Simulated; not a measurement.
## Zn$_{8}$Ga$_{16}$O$_{33}$ (charge −1): single-point calculation (part 1 of 2)

Zn$_{8}$Ga$_{16}$O$_{33}$ (defect cell, 57 atoms in the cell, total charge −1), computed with DFT, r2SCAN, PAW, plane waves.

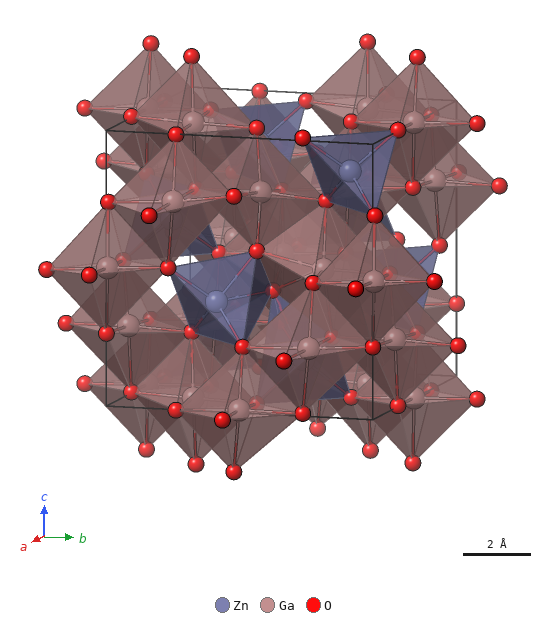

Figure 1. The structure as given in the input (polyhedral view of the cell of the calculation, seen slightly off an axis; polyhedra are completed across the faces of the cell).

The input:
```yaml
crystal:
  lattice:
    - [8.340016, 0.000000, 0.000000]
    - [0.000000, 8.340016, 0.000000]
    - [0.000000, 0.000000, 8.340016]
  atoms:
    - { symbol: Zn, position: [0.868717, 0.372220, 0.377158] }
    - { symbol: Zn, position: [0.369180, 0.874869, 0.375164] }
    - { symbol: Zn, position: [0.371409, 0.375991, 0.873853] }
    - { symbol: Zn, position: [0.122732, 0.121316, 0.123606] }
    - { symbol: Zn, position: [0.869684, 0.874301, 0.875700] }
    - { symbol: Zn, position: [0.620907, 0.621500, 0.139602] }
    - { symbol: Zn, position: [0.621250, 0.125384, 0.624717] }
    - { symbol: Zn, position: [0.105679, 0.620792, 0.624697] }
    - { symbol: Ga, position: [0.496050, 0.996631, 0.999496] }
    - { symbol: Ga, position: [0.744942, 0.246273, 0.000933] }
    - { symbol: Ga, position: [0.744361, 0.002879, 0.251783] }
    - { symbol: Ga, position: [0.996704, 0.496976, 0.009707] }
    - { symbol: Ga, position: [0.247610, 0.745497, 0.997696] }
    - { symbol: Ga, position: [0.993675, 0.002455, 0.501175] }
    - { symbol: Ga, position: [0.483115, 0.502209, 0.495438], spin: 0.125 }
    - { symbol: Ga, position: [0.245003, 0.246263, 0.500961] }
    - { symbol: Ga, position: [0.236813, 0.497570, 0.249309] }
    - { symbol: Ga, position: [0.490960, 0.249931, 0.247386] }
    - { symbol: Ga, position: [0.751461, 0.736895, 0.494092] }
    - { symbol: Ga, position: [0.245992, 0.996274, 0.749542] }
    - { symbol: Ga, position: [0.749838, 0.501207, 0.762492] }
    - { symbol: Ga, position: [0.998304, 0.759175, 0.246572] }
    - { symbol: Ga, position: [0.998471, 0.249574, 0.754770] }
    - { symbol: Ga, position: [0.496768, 0.750574, 0.748249] }
    - { symbol: O, position: [0.503786, 0.011299, 0.237583] }
    - { symbol: O, position: [0.730971, 0.235468, 0.238072] }
    - { symbol: O, position: [0.505822, 0.236065, 0.008586] }
    - { symbol: O, position: [0.732585, 0.010468, 0.009526] }
    - { symbol: O, position: [0.005673, 0.513615, 0.240263] }
    - { symbol: O, position: [0.234062, 0.739942, 0.236994] }
    - { symbol: O, position: [0.008310, 0.739697, 0.011089] }
    - { symbol: O, position: [0.235272, 0.509916, 0.011455] }
    - { symbol: O, position: [0.007822, 0.010732, 0.741921] }
    - { symbol: O, position: [0.237538, 0.235374, 0.740026] }
    - { symbol: O, position: [0.008229, 0.234198, 0.514603] }
    - { symbol: O, position: [0.235988, 0.010254, 0.513029] }
    - { symbol: O, position: [0.251481, 0.256425, 0.263743] }
    - { symbol: O, position: [0.461167, 0.481812, 0.242158], spin: 0.125 }
    - { symbol: O, position: [0.482292, 0.261283, 0.487279], spin: 0.125 }
    - { symbol: O, position: [0.250842, 0.487133, 0.489661], spin: 0.125 }
    - { symbol: O, position: [0.514500, 0.507733, 0.731245], spin: 0.125 }
    - { symbol: O, position: [0.731863, 0.740599, 0.739628] }
    - { symbol: O, position: [0.503652, 0.741770, 0.513873], spin: 0.125 }
    - { symbol: O, position: [0.856750, 0.520291, 0.566088], spin: 0.125 }
    - { symbol: O, position: [0.762102, 0.774265, 0.251914] }
    - { symbol: O, position: [0.984538, 0.995364, 0.261034] }
    - { symbol: O, position: [0.992061, 0.773530, 0.482984] }
    - { symbol: O, position: [0.755176, 0.986578, 0.490064] }
    - { symbol: O, position: [0.758490, 0.260686, 0.764177] }
    - { symbol: O, position: [0.006531, 0.480682, 0.786271] }
    - { symbol: O, position: [0.981949, 0.255889, 0.994899] }
    - { symbol: O, position: [0.756208, 0.487570, 0.994551] }
    - { symbol: O, position: [0.256570, 0.757501, 0.759653] }
    - { symbol: O, position: [0.484402, 0.988537, 0.761294] }
    - { symbol: O, position: [0.485977, 0.757700, 0.988311] }
    - { symbol: O, position: [0.257980, 0.985404, 0.987711] }
    - { symbol: O, position: [0.683300, 0.525784, 0.396062], spin: 0.125 }
  symmetry: { detect: false }
kpoints:
  mp_grid: { grid: [1, 1, 1], shift: [0.25, 0.25, 0.25] }
hamiltonian:
  xc: r2scan
total_charge: -1
magnetization:
  spin_polarized: true
scf:
  occupations: { method: fermi_dirac, width: 0.01 }
output:
  forces: true
  eigenvalues: true
  populations: true
  charged_corrections: { epsilon: 10.4 }
  eigenstates: { kpoints: [[0.25, 0.25, 0.25]], e_range: [-6.0, 6.0], localisation: true }
```

Run on 8 threads of Arm Neoverse-V2, 16 GiB of memory available, shared host.

Run as:
```bash
dft run in.yaml --threads 8 --pin off --max-ram 15200MiB --runs-dir r --events-out ev --progress --plain
```

Log:
```
Pseudopotentials: kind: paw
Functional definition: r2SCAN
  parameter k0 = 0.174
  parameter k1 = 0.065
  parameter a1 = 4.9479
  exchange = r2scan_x(k0 = k0, k1 = k1, a1 = a1)
  correlation = r2scan_c
Crystal: 57 atoms, lattice volume = 580.097 Å³
Basis set: ecut = 500 eV, 14771 PW (Γ), exchange–correlation on 256×256×256 points (64 copies of the dense FFT grid, shifted against one another)
Bands: 309, of which v1, the nominal top of the filled ones, is band 252 counted from 1 (251 counted from 0)
Symmetry: 1 space group operations
k-points: 1
Non-local potential: Zn, projectors of the file, l = 0: 2, l = 1: 2, l = 2: 3, l = 3: 1
Non-local potential: Ga, projectors of the file, l = 0: 2, l = 1: 2, l = 2: 3, l = 3: 1
Non-local potential: O, projectors of the file, l = 0: 2, l = 1: 2, l = 2: 1
PAW form: soft (Blöchl's): semilocal exchange-correlation on the pseudo side does not see the compensation charge
PAW frozen core: Zn, regenerated for the run's functional (the file was generated under x = pbe(κ = 0.804, μ = 0.2195149727645171), c = pbe(β = 0.06672455060314922))
PAW frozen core: Ga, regenerated for the run's functional (the file was generated under x = pbe(κ = 0.804, μ = 0.2195149727645171), c = pbe(β = 0.06672455060314922))
PAW frozen core: O, regenerated for the run's functional (the file was generated under x = pbe(κ = 0.804, μ = 0.2195149727645171), c = pbe(β = 0.06672455060314922))
PAW one-centre angular grid: Zn, 590 points (default); XC on 261 of its mesh's 2673 points in the sphere
PAW one-centre angular grid: Ga, 590 points (default); XC on 160 Gauss nodes
PAW one-centre angular grid: O, 302 points (default); XC on 160 Gauss nodes
Initial density: superposition of atomic densities (chi_scale 0.1, normalization cell, long waves kept (reshape's long-wave potential 0.17 eV rms))
Starting moments: Σ|m| = 1 μB on 8 of 57 sites
Initial wavefunctions: pseudopotential atomic-orbital guess
Functional: x = r2scan, c = r2scan; τ floored in thin density (d = 2e-4 eV/Å³)
SCF iter   1: F=—  HF=-106033.641827 eV  |F-HF|=—  |Δ(HF+E_count)|=         —  Δρ=5.91e-2 (↑5.71e-2 ↓5.91e-2)  dr2=3.74e1  dr2_τ=8.19e-1  dr2_m=5.23e-1  M=1.000 μB ∫|m|=1.151 μB  β_m=0.30  ethr=3.10e-3  ⟨swp⟩=6.0  Hψ=2020  notcnv=0  defer=52
preconditioner: auto → Resta (q_TF=auto, 2.664 Å⁻¹)  ε∞=4.4  [insulator: Δε(μ)=0.210 eV  Ē_g=18.741 eV  σ=0.010 eV  W_gap=1.00  n_scr=178 (ndim 8)  ℏωp=34.6 eV  f_vac=0.000  D(μ)=0.01/eV (n_scr^D=0)  ε∞_Penn≈4.4]
spin=Collinear: Resta preconditioning applied to the charge; magnetization (m = ρ↑ − ρ↓) channel mixes plain (no charge-response kernel on spin).
SCF iter   2: F=—  HF=-106028.708806 eV  |F-HF|=—  |Δ(HF+E_count)|=    4.93e0  Δρ=3.83e-2 (↑3.71e-2 ↓3.83e-2)  dr2=1.57e1  dr2_τ=7.28e-2  dr2_m=3.05e-1  M=1.000 μB ∫|m|=1.157 μB  β_m=0.30  ethr=3.10e-3  ⟨swp⟩=2.0  Hψ=998  notcnv=0  defer=106  κ⁻¹=1.0e0(r=1)
SCF iter   3: F=—  HF=-106026.430641 eV  |F-HF|=—  |Δ(HF+E_count)|=    2.28e0  Δρ=1.19e-2 (↑1.17e-2 ↓1.19e-2)  dr2=1.18e0  dr2_τ=4.27e-2  dr2_m=1.70e-1  M=1.000 μB ∫|m|=1.164 μB  β_m=0.30  ethr=3.10e-3  ⟨swp⟩=3.0  Hψ=1224  notcnv=0  defer=106  κ⁻¹=8.0e-3(r=2)
SCF iter   4: F=—  HF=-106026.185187 eV  |F-HF|=—  |Δ(HF+E_count)|=   2.45e-1  Δρ=5.57e-3 (↑5.36e-3 ↓5.57e-3)  dr2=1.61e-1  dr2_τ=5.78e-3  dr2_m=1.02e-1  M=1.000 μB ∫|m|=1.171 μB  β_m=0.30  ethr=2.35e-4  ⟨swp⟩=2.5  Hψ=1061  notcnv=0  defer=106  κ⁻¹=1.5e-3(r=3)
SCF iter   5: F=—  HF=-106026.289537 eV  |F-HF|=—  |Δ(HF+E_count)|=   1.04e-1  Δρ=4.50e-3 (↑4.50e-3 ↓4.40e-3)  dr2=7.39e-2  dr2_τ=1.73e-3  dr2_m=6.06e-2  M=1.000 μB ∫|m|=1.177 μB  β_m=0.30  ethr=3.20e-5  ⟨swp⟩=2.0  Hψ=961  notcnv=0  defer=106  κ⁻¹=8.2e-4(r=4)
SCF iter   6: F=—  HF=-106026.331172 eV  |F-HF|=—  |Δ(HF+E_count)|=   4.16e-2  Δρ=3.19e-3 (↑3.19e-3 ↓3.19e-3)  dr2=3.26e-2  dr2_τ=9.67e-4  dr2_m=3.64e-2  M=1.000 μB ∫|m|=1.183 μB  β_m=0.30  ethr=1.47e-5  ⟨swp⟩=2.5  Hψ=1162  notcnv=0  defer=106  κ⁻¹=6.6e-5(r=5)
SCF iter   7: F=—  HF=-106026.347693 eV  |F-HF|=—  |Δ(HF+E_count)|=   1.65e-2  Δρ=2.09e-3 (↑2.09e-3 ↓1.98e-3)  dr2=1.03e-3  dr2_τ=5.17e-4  dr2_m=2.16e-2  M=1.000 μB ∫|m|=1.188 μB  β_m=1.20  ethr=6.49e-6  ⟨swp⟩=2.0  Hψ=1016  notcnv=0  defer=106
Mixer restart at iter 7: flushing history
spin-set hold released at iteration 7 (site moments contracting): the magnetisation degrees of freedom join the quasi-Newton model from the next iteration; the mixer history was flushed
SCF iter   8: F=—  HF=-106026.357942 eV  |F-HF|=—  |Δ(HF+E_count)|=   1.02e-2  Δρ=3.56e-4 (↑2.68e-4 ↓3.56e-4)  dr2=6.17e-4  dr2_τ=9.14e-5  dr2_m=2.76e-4  M=1.000 μB ∫|m|=1.208 μB  β_m=1.20  ethr=2.04e-7  ⟨swp⟩=3.0  Hψ=1520  notcnv=0  defer=106  κ⁻¹=1.0e0(r=1)
SCF iter   9: F=—  HF=-106026.362585 eV  |F-HF|=—  |Δ(HF+E_count)|=   4.64e-3  Δρ=1.82e-4 (↑1.72e-4 ↓1.82e-4)  dr2=3.54e-4  dr2_τ=5.72e-6  dr2_m=2.82e-5  M=1.000 μB ∫|m|=1.211 μB  β_m=1.20  ethr=1.23e-7  ⟨swp⟩=2.0  Hψ=1117  notcnv=0  defer=106  κ⁻¹=1.6e-2(r=2)
SCF iter  10: F=—  HF=-106026.366008 eV  |F-HF|=—  |Δ(HF+E_count)|=   3.42e-3  Δρ=1.10e-4 (↑1.10e-4 ↓1.08e-4)  dr2=1.64e-4  dr2_τ=1.91e-6  dr2_m=1.28e-6  M=1.000 μB ∫|m|=1.213 μB  β_m=1.20  ethr=7.04e-8  ⟨swp⟩=2.5  Hψ=1018  notcnv=0  defer=106  κ⁻¹=2.8e-3(r=3)
SCF iter  11: F=—  HF=-106026.368257 eV  |F-HF|=—  |Δ(HF+E_count)|=   2.25e-3  Δρ=5.66e-5 (↑5.66e-5 ↓5.45e-5)  dr2=5.25e-5  dr2_τ=4.15e-7  dr2_m=4.89e-7  M=1.000 μB ∫|m|=1.216 μB  β_m=1.20  ethr=3.27e-8  ⟨swp⟩=3.0  Hψ=1021  notcnv=0  defer=106  κ⁻¹=5.3e-4(r=4)
SCF iter  12: F=—  HF=-106026.369624 eV  |F-HF|=—  |Δ(HF+E_count)|=   1.37e-3  Δρ=2.73e-5 (↑2.66e-5 ↓2.73e-5)  dr2=1.48e-5  dr2_τ=1.13e-7  dr2_m=1.42e-7  M=1.000 μB ∫|m|=1.218 μB  β_m=1.20  ethr=1.04e-8  ⟨swp⟩=2.5  Hψ=1017  notcnv=0  defer=106  κ⁻¹=2.5e-4(r=5)
SCF iter  13: F=—  HF=-106026.369590 eV  |F-HF|=—  |Δ(HF+E_count)|=   3.33e-5  Δρ=1.47e-5 (↑1.38e-5 ↓1.47e-5)  dr2=2.91e-6  dr2_τ=3.39e-8  dr2_m=3.52e-8  M=1.000 μB ∫|m|=1.219 μB  β_m=1.20  ethr=2.95e-9  ⟨swp⟩=2.0  Hψ=1012  notcnv=0  defer=106  κ⁻¹=7.3e-5(r=6)
SCF iter  14: F=—  HF=-106026.369611 eV  |F-HF|=—  |Δ(HF+E_count)|=   2.10e-5  Δρ=8.45e-6 (↑7.67e-6 ↓8.45e-6)  dr2=5.39e-7  dr2_τ=9.90e-9  dr2_m=2.92e-8  M=1.000 μB ∫|m|=1.218 μB  β_m=1.20  ethr=5.78e-10  ⟨swp⟩=2.5  Hψ=1016  notcnv=0  defer=106  κ⁻¹=1.4e-5(r=7)
SCF iter  15: F=—  HF=-106026.369615 eV  |F-HF|=—  |Δ(HF+E_count)|=   4.10e-6  Δρ=6.21e-6 (↑5.91e-6 ↓6.21e-6)  dr2=3.17e-7  dr2_τ=2.43e-9  dr2_m=4.46e-9  M=1.000 μB ∫|m|=1.218 μB  β_m=1.20  ethr=1.07e-10  ⟨swp⟩=2.0  Hψ=1015  notcnv=0  defer=106  κ⁻¹=2.7e-6(r=8)
SCF iter  16: F=—  HF=-106026.369618 eV  |F-HF|=—  |Δ(HF+E_count)|=   2.74e-6  Δρ=3.15e-6 (↑3.08e-6 ↓3.15e-6)  dr2=1.09e-7  dr2_τ=1.22e-9  dr2_m=2.54e-9  M=1.000 μB ∫|m|=1.218 μB  β_m=1.20  ethr=6.29e-11  ⟨swp⟩=2.5  Hψ=1016  notcnv=0  defer=106  κ⁻¹=6.1e-5(r=8)
SCF iter  17: F=-106026.369619 eV  HF=-106026.369619 eV  |F-HF|=5.27e-9  |Δ(HF+E_count)|=   3.23e-7  Δρ=1.04e-6 (↑9.81e-7 ↓1.04e-6)  dr2=1.80e-8  dr2_τ=1.56e-10  dr2_m=1.72e-10  M=1.000 μB ∫|m|=1.218 μB  ethr=1.99e-11  ⟨swp⟩=12.0  Hψ=3030  notcnv=0
SCF 1 converged in 17 iterations: F = -106026.369619 eV  dr2 = 1.80e-8
  greatest PAW one-centre occupation: 0.997 electrons in one spin orbital (limit 2), on the Ga atom at site 16 (counted from 0), in its partial waves of l = 2
```

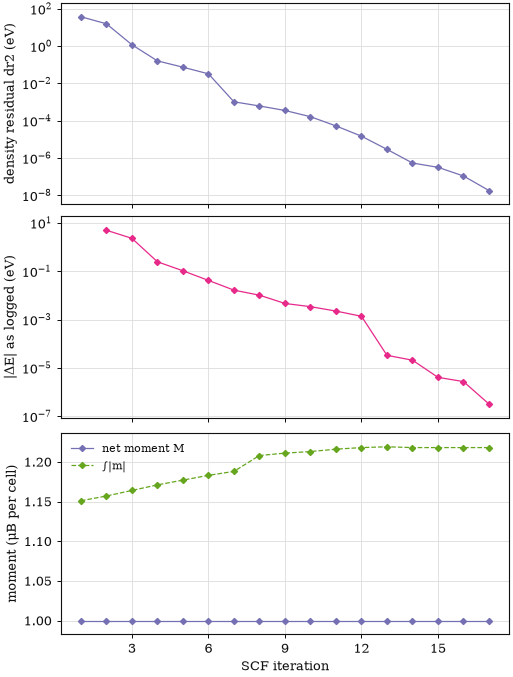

Figure 2. Convergence of the self-consistent field: density residual dr2, size of the energy change and magnetic moment against the SCF iteration. The residual falls at every step. The net moment stays at 1.0 μB per cell.

```
this state was not tested for a lower state beside it, because the mixer in use, unlike msr1, does not test its closes by its own steps (another_mixer; see scf.mixing.algorithm and scf.lower_state_search)
NSCF: frozen V_eff on 1 k-points
SCF converged after 17 iterations
Magnetization: 1.0000 μB (252.0000 up, 251.0000 down)
Absolute magnetization: 1.2201 μB (∫|ρ↑−ρ↓|, with the PAW one-centre terms)
Spin contamination: 0.0085 ħ² per cell (⟨S²⟩ above its minimum at these occupations)
Per-site moments (μB) at R_I (Å): [(0.004544403437679076, 0.8214939845863691), (-3.814595435759588e-5, 0.807092185009626), (-7.251500823784436e-5, 0.8097658036765831), (0.00039429849905102816, 0.7983170340706006), (-7.379270019530654e-5, 0.8086212155489837), (0.004826388498458809, 0.8108162845404302), (-4.130175135076038e-5, 0.8092629427880692), (0.005669509267384173, 0.8109619290687174), (4.59159
Free energy (F): -106026.369619 eV
Harris-Foulkes:  -106026.369619 eV  (|F-HF|=5.27e-9)
Internal energy: -106026.369619 eV  (E = F + TS)
E sigma→0 (E₀):  -106026.369619 eV
Fermi energy:    10.251603 eV
--- Per-component energies (eV) ---
  E_band       = -25.983227
  E_kinetic    = 8765.844847
  E_local      = -51766.004796  (includes V_loc(G=0)·N_el)
  E_nonlocal   = 13557.104483
  E_hartree    = 22827.810467
  E_xc         = -4396.972995
  E_vxc        = -4843.181575  (∫ρ·V_xc dr)
  E_paw        = -52367.938664  (= ΣΔE_a)
  E_vpaw       = -11684.542832  (= ΣTr[D̂ρ^β])
  E_aug_tail   = 0.032293  (compensation charges beyond the density's cutoff)
  E_vtau       = 289.140951  (kinetic-family band-sum trace: ∫τ·v_τ [+ j·A + Jᵃ·Aᵃ] dr)
  E_ewald      = -42633.281135
  E_core_change = -12.964118  (= ΣΔE_core)
  E_smearing   = -0.000000  (= −TS)
  E_closure    = -0.000000  (closes the sum)
  E_deformation_potential = -17.200221  (in the stress; not in F)
  Σ components = -106026.369619   (vs F -106026.369619, Δ=0.00e0)
```

The r2SCAN single point behind this (57 atoms in its input) took 69 s (wall time) on 8 threads of Arm Neoverse V2. The machine was shared with other jobs. The program was a development build.
